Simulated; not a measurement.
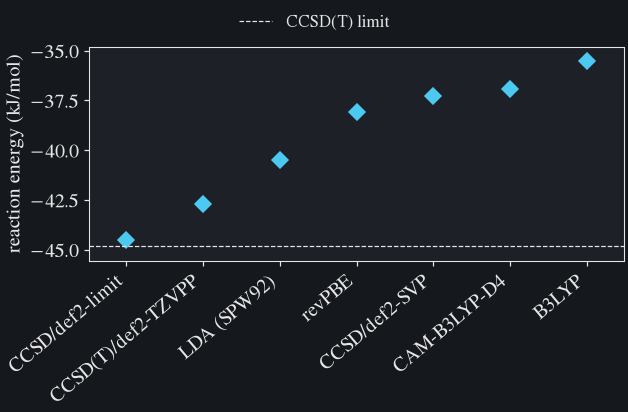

Electronic reaction energy of CH₅GaOSe (C[O][GaH][SeH]) + CH₆BNO (CB(N)O) → C₂H₈BNO (CCB(N)O) + GaH₃SeO ([OH][GaH][SeH]) (SMILES in brackets) at several levels (functionals in def2-TZVPP unless a basis is named), isolated molecules at PBE0-D4 triple-zeta geometries, minima by their frequencies, no zero-point or thermal terms. The line is frozen-core CCSD(T) at the basis limit (MP2 extrapolated from triple and quadruple zeta, plus CCSD(T) less MP2 in a smaller set). No dispersion term is added to revPBE and B3LYP. The distance of CCSD(T)/def2-TZVPP and CCSD/def2-SVP to the limit includes basis error.

Q: What range do the values span, the line included?

A: From −44.8 kJ/mol (CCSD(T) limit) to −35.5 kJ/mol (B3LYP).

Q: Which level comes closest to the line (CCSD(T) limit), and which misses most?

A: Closest CCSD/def2-limit (−44.5 kJ/mol), against −44.8 kJ/mol; farthest B3LYP (−35.5 kJ/mol).

Note: no scalar relativity up to krypton; outer-core shells are correlated without core-valence functions, which makes the correlated values less sure; one conformer of each flexible molecule.
